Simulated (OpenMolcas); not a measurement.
# [AlH3]− (SMILES [AlH3-]): levels of theory compared

Wanted: a comparison of 3 runs (UB3LYP/pcseg-0, UM06-2X/pcseg-0, USVWN5/pcseg-0) of [AlH3]−. 

The results are computed with OpenMolcas 26.06.

## (1) Starting point

[AlH3]−: 4 atoms, total charge -1, spin state doublet. SMILES: `[AlH3-]`. The Al1–H4 distance was set to 2.949 Å, away from the relaxed value. At this shape a bond of the SMILES string is far longer than usual.

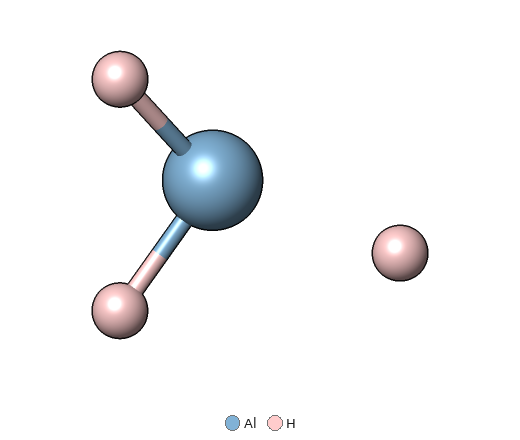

Viewed from a chosen angle; aluminium light blue, hydrogen pink.

## (2) A single-point energy at UB3LYP/pcseg-0 (run 1)

The input, mol.input:

```
&GATEWAY
 BasLib = $CurrDir
 Coord
 4
 bohr
 Al    -2.00557389     2.25074318     0.35539890
 H     -0.80941505     2.81524217     3.24989241
 H     -4.25255274     0.09794828     1.03146732
 H      1.96389788    -0.99316446    -1.82866907
 Basis = pcseg-0
 Group = NoSym

&SEWARD
 GridInput
 Grid=UltraFine
 End of Grid

&SCF
 UHF
 Charge = -1
 Spin = 2
 KSDFT = B3LYP
 Thresholds = 1e-10 1e-07 1e-07 1e-05
 PrOrbitals = 1 1
```

The basis set pcseg-0 is read from a file made from the Basis Set Exchange's data (not shown).

The run is started by

```sh
$ export MOLCAS_MEM=1860
$ pymolcas mol.input > mol.log
```

Log:

```text
--- Start Module: gateway ---
[...]
--- Stop Module: gateway /rc=_RC_ALL_IS_WELL_ ---
--- Start Module: seward ---
[...]
      Basis functions           19
--- Stop Module: seward /rc=_RC_ALL_IS_WELL_ ---
--- Start Module: scf ---
[...]
       Convergence after  18 Iterations
[...]
::    Total KS-DFT energy                            -243.8673423796
[...]
      Total spin, S                                     0.5160783096
[...]
      Total electronic charge=   17.000000
      Total            charge=   -1.000000
[...]
      Dipole Moment (debye):
      Origin of the operator (angstrom)=   -1.0094    1.1052    0.2127
                   X= -3.5284E+00               Y=  3.5856E+00               Z=  1.0881E+00           Total=  5.1468E+00
      Center of Charge (angstrom)
[...]
--- Stop Module: scf /rc=_RC_ALL_IS_WELL_ ---
[...]
```

Wall time 6.3 s (1 thread of Arm Neoverse V2, shared host); peak memory 0.37 GiB.

## (3) The energy at UM06-2X/pcseg-0 (run 2)

The input, mol.input:

```
&GATEWAY
  BasLib=$CurrDir
  Coord
  4
  bohr
  Al    -2.00557389     2.25074318     0.35539890
  H     -0.80941505     2.81524217     3.24989241
  H     -4.25255274     0.09794828     1.03146732
  H      1.96389788    -0.99316446    -1.82866907
  Basis=pcseg-0
  Group=NoSym

&SEWARD
  GridInput
  Grid=UltraFine
  End of Grid

&SCF
  UHF
  Charge=-1
  Spin=2
  KSDFT=M062X
  Thresholds=1e-10 1e-07 1e-07 1e-05
  PrOrbitals=1 1
```

The basis set pcseg-0 is read from a file made from the Basis Set Exchange's data (not shown).

The run is started by

```sh
$ export MOLCAS_MEM=1860
$ pymolcas mol.input > mol.log
```

Log:

```text
--- Start Module: gateway ---
[...]
--- Stop Module: gateway /rc=_RC_ALL_IS_WELL_ ---
--- Start Module: seward ---
[...]
      Basis functions           19
--- Stop Module: seward /rc=_RC_ALL_IS_WELL_ ---
--- Start Module: scf ---
[...]
       Convergence after  19 Iterations
[...]
::    Total KS-DFT energy                            -243.7936665329
[...]
      Total spin, S                                     0.5073377736
[...]
      Total electronic charge=   17.000000
      Total            charge=   -1.000000
[...]
      Dipole Moment (debye):
      Origin of the operator (angstrom)=   -1.0094    1.1052    0.2127
                   X= -3.8945E+00               Y=  4.0571E+00               Z=  1.0787E+00           Total=  5.7263E+00
      Center of Charge (angstrom)
[...]
--- Stop Module: scf /rc=_RC_ALL_IS_WELL_ ---
[...]
```

Wall time 8.1 s (1 thread of Arm Neoverse V2, shared host); peak memory 0.37 GiB.

## (4) A single-point energy at USVWN5/pcseg-0 (run 3)

The input, mol.inp:

```
* AlH3 Kohn-Sham DFT

&GATEWAY
  BasLib
  $CurrDir
  Coord
  4
  bohr
  Al    -2.00557389     2.25074318     0.35539890
  H     -0.80941505     2.81524217     3.24989241
  H     -4.25255274     0.09794828     1.03146732
  H      1.96389788    -0.99316446    -1.82866907
  Basis
  pcseg-0
  Group
  NoSym

&SEWARD
  GridInput
  Grid=UltraFine
  End of Grid

&SCF
  UHF
  Charge
  -1
  Spin
  2
  KSDFT
  SVWN5
  Thresholds
  1e-10 1e-07 1e-07 1e-05
  PrOrbitals
  1 1
```

The basis set pcseg-0 is read from a file made from the Basis Set Exchange's data (not shown).

The run is started by

```sh
$ export MOLCAS_MEM=1860
$ pymolcas mol.inp > mol.log
```

Log:

```text
--- Start Module: gateway ---
[...]
--- Stop Module: gateway /rc=_RC_ALL_IS_WELL_ ---
--- Start Module: seward ---
[...]
      Basis functions           19
--- Stop Module: seward /rc=_RC_ALL_IS_WELL_ ---
--- Start Module: scf ---
[...]
       Convergence after  22 Iterations
[...]
::    Total KS-DFT energy                            -242.7552266817
[...]
      Total spin, S                                     0.5014566648
[...]
      Total electronic charge=   17.000000
      Total            charge=   -1.000000
[...]
      Dipole Moment (debye):
      Origin of the operator (angstrom)=   -1.0094    1.1052    0.2127
                   X= -3.2899E+00               Y=  3.2282E+00               Z=  1.1553E+00           Total=  4.7518E+00
      Center of Charge (angstrom)
[...]
--- Stop Module: scf /rc=_RC_ALL_IS_WELL_ ---
[...]
```

It took 5.1 s on 1 thread of Arm Neoverse V2, shared host; peak memory 0.37 GiB.

## (5) Overview of the runs

| run | level | energy (Eh) | HOMO energy (eV) | LUMO energy (eV) | ⟨S²⟩ | wall time |
| --- | --- | --- | --- | --- | --- | --- |
| 1 | UB3LYP/pcseg-0 | -243.867342 | 0.09 | 2.29 | 0.782 | 6.3 s |
| 2 | UM06-2X/pcseg-0 | -243.793667 | -0.76 | 3.05 | 0.765 | 8.1 s |
| 3 | USVWN5/pcseg-0 | -242.755227 | 0.83 | 1.71 | 0.753 | 5.1 s |

## (6) Results

| quantity | value |
| --- | --- |
| run 3: total energy | -242.75523 Eh |
| run 3: HOMO energy (highest over α and β) | 0.83 eV |
| run 3: LUMO energy (lowest over α and β) | 1.71 eV |
| run 3: ⟨S²⟩ | 0.753 |

Totals of different functionals can't be ranked against each other. In runs 1, 3 the HOMO lies above zero, so the outermost electron may be held by the basis alone. All runs together took 20 s, the longest 8.1 s.
